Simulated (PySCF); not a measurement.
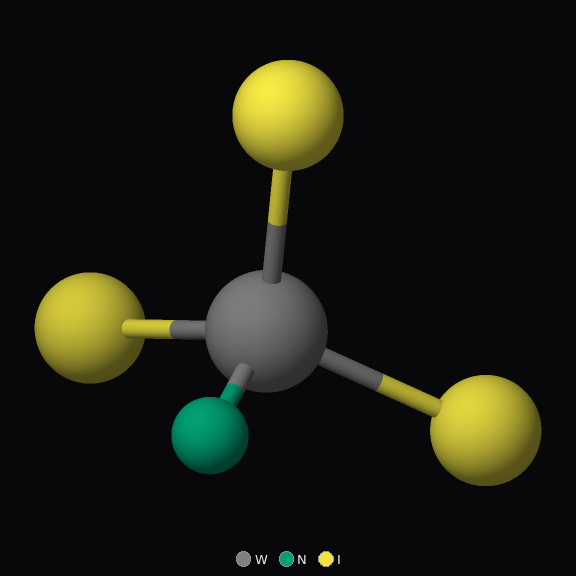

Simulated data, not a measurement (program: PySCF).

Ball-and-stick drawing of a structure. Every bond is drawn as one stick, whatever its order.

The species is neutral and a spin singlet.

Identify the structure.

The molecule is WNI3. The point group is C3v. Coordination: 1 W tetrahedral.

The search tried a few shapes and spins; others may lie lower.

Cost: the PySCF run behind this (5 atoms in its input) took 3.1 min (wall time) on 4 threads (processor not recorded).
